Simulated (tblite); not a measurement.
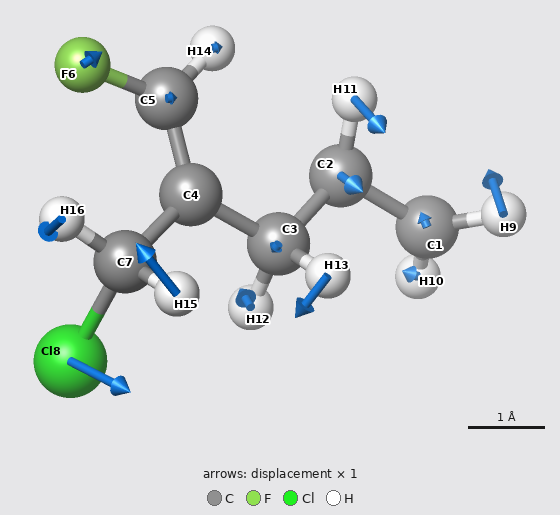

A relaxation of C6H8ClF (charge +1, multiplicity 2). The starting structure is drawn; blue arrows show the displacements, at their true length. The two geometries are superimposed by the best rigid fit.

The picture is a ball-and-stick view, seen at a tilt.

Computed with GFN2-xTB geometry optimisation, gas phase (tblite 0.8.0). 

What happened in the run?

Over 110 geometry steps the energy falls by 44.5 kcal/mol. Cl8 moves most after the best rigid fit: 1.16 Å. Largest moves by element: Cl 1.16 Å, H 0.93 Å, C 0.54 Å, F 0.34 Å. Some distances before and after: C1–C2 1.477 → 1.341 Å, C5–F6 1.377 → 1.314 Å, C4–C5 1.307 → 1.354 Å, C1–H9 1.102 → 1.077 Å. Among the angles between lasting bonds that change: C1–C2–C3 113.6° → 123.1°, F6–C5–H14 122.3° → 113.2°, C4–C5–H14 118.5° → 125.8°. Groups turn about C4–C7 by about 50°, C3–C4 by about 25°.

Time and hardware: the GFN2-xTB geometry optimisation behind this (16 atoms in its input) took 0.74 s (wall time) on one thread of Intel Xeon 6975P-C, with a peak memory of 0.18 GiB. The host was shared, so the time is rough.
